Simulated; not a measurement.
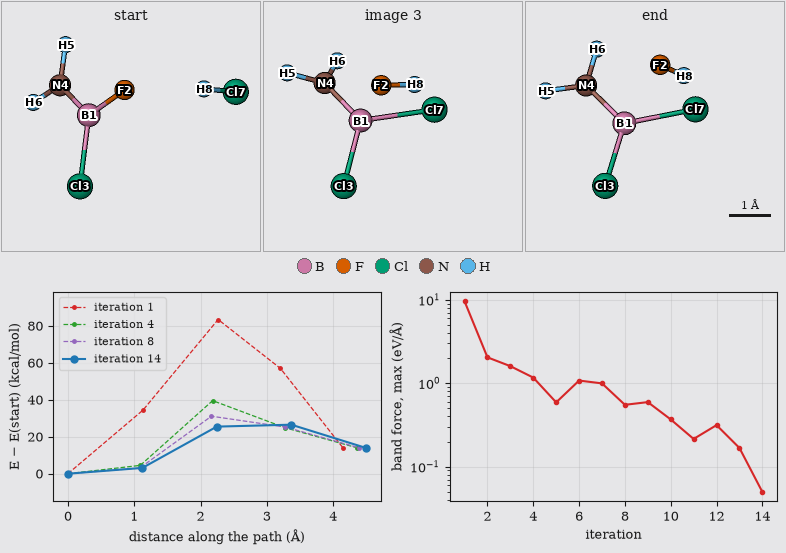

A nudged-elastic-band calculation for BNH$_{3}$Cl$_{2}$F. Images are numbered from 0 (start) to 4 (end). The plot follows the band through its iterations. A ball-and-stick model, seen at a tilt.

All numbers below come from RKS revPBE/def2-SVP.

Input
```yaml
crystal:
  periodic: [false, false, false]
  atoms:
    - { symbol: B, position_ang: [-0.026328, -0.284934, -0.254535] }
    - { symbol: F, position_ang: [0.045891, -0.328482, 1.102217] }
    - { symbol: Cl, position_ang: [1.500458, -0.314778, -1.171317] }
    - { symbol: "N", position_ang: [-1.273767, -0.226379, -0.890039] }
    - { symbol: H, position_ang: [-2.149173, -0.192133, -0.367249] }
    - { symbol: H, position_ang: [-1.376815, -0.17673, -1.902] }
    - { symbol: Cl, position_ang: [-0.048048, 2.959934, 1.802189] }
    - { symbol: H, position_ang: [0.140884, 1.677802, 1.897333] }
basis:
  gaussian: { orbitals: def2-SVP }
hamiltonian:
  xc: revpbe
neb:
  order_check: false
  images: 3
  f_tol: 0.05
  max_iterations: 60
  climbing: false
  final_atoms:
    - { symbol: B, position_ang: [-0.01208289, 0.62390057, -0.57682402] }
    - { symbol: F, position_ang: [-0.0632424, -0.10296104, 2.41958334] }
    - { symbol: Cl, position_ang: [1.51510083, -0.16936611, -1.0005557] }
    - { symbol: "N", position_ang: [-1.25070789, 0.08132845, -0.92777558] }
    - { symbol: H, position_ang: [-1.33708945, -0.82473775, -1.38830358] }
    - { symbol: H, position_ang: [-2.13529893, 0.52271108, -0.67723608] }
    - { symbol: Cl, position_ang: [0.03841991, 2.21526674, 0.27972868] }
    - { symbol: H, position_ang: [0.05800282, 0.76815805, 2.08798194] }
  initial_path:
    images:
      - { positions_ang: [[-0.026328, -0.284934, -0.254535], [0.045891, -0.328482, 1.102217], [1.500458, -0.314778, -1.171317], [-1.273767, -0.226379, -0.890039], [-2.149173, -0.192133, -0.367249], [-1.376815, -0.17673, -1.902], [-0.048048, 2.959934, 1.802189], [0.140884, 1.677802, 1.897333]] }
      - { positions_ang: [[-0.01319087, -0.14290528, -0.11854737], [0.01615518, -0.13424491, 1.3942464], [1.559342, -0.17507585, -1.03507515], [-1.30489948, -0.12750146, -0.82897818], [-2.07771353, -0.51638568, -0.50615643], [-1.47815077, 0.29384247, -1.66492722], [0.02227321, 2.51499285, 1.21321045], [0.08928626, 1.40157787, 1.7628265]] }
      - { positions_ang: [[-5.374e-05, -0.00087657, 0.01744027], [-0.01358065, 0.05999217, 1.6862758], [1.61822601, -0.03537369, -0.8988333], [-1.33603195, -0.02862392, -0.76791736], [-2.00625407, -0.84063837, -0.64506387], [-1.57948654, 0.76441494, -1.42785445], [0.09259442, 2.07005171, 0.62423191], [0.03768852, 1.12535373, 1.62831999]] }
      - { positions_ang: [[-0.00606831, 0.311512, -0.27969188], [-0.03841152, -0.02148443, 2.05292957], [1.56666342, -0.1023699, -0.9496945], [-1.29336992, 0.02635226, -0.84784647], [-1.67167176, -0.83268806, -1.01668372], [-1.85739274, 0.64356301, -1.05254526], [0.06550717, 2.14265922, 0.45198029], [0.04784567, 0.94675589, 1.85815097]] }
      - { positions_ang: [[-0.01208289, 0.62390057, -0.57682402], [-0.0632424, -0.10296104, 2.41958334], [1.51510083, -0.16936611, -1.0005557], [-1.25070789, 0.08132845, -0.92777558], [-1.33708945, -0.82473775, -1.38830358], [-2.13529893, 0.52271108, -0.67723608], [0.03841991, 2.21526674, 0.27972868], [0.05800282, 0.76815805, 2.08798194]] }
```

Run as
```bash
dft run input.yaml --threads 2 --pin off --max-ram 3072MiB --backend cpu --events-out ev --progress --plain --runs-dir out
```

Q: How did the profile develop, and is the result final?

A: The run is converged, with reservations. The band converged in 14 iterations. The largest component of the band force went from 9.6 to 0.05 eV/Å. No image climbed, so unless symmetry puts the highest image on the saddle point, the true maximum along this path can be higher. So few images resolve the path coarsely. The first iteration put the highest image at 83.5 kcal/mol. The highest point, image 3, lies 26.5 kcal/mol above the start and 12.5 kcal/mol above the end; the end is at +14.0 kcal/mol relative to the start.

The run took 28 s on 2 threads of AMD EPYC 9R45 96-Core Processor (Zen 5), with other jobs on the host, peak memory 0.15 GiB.
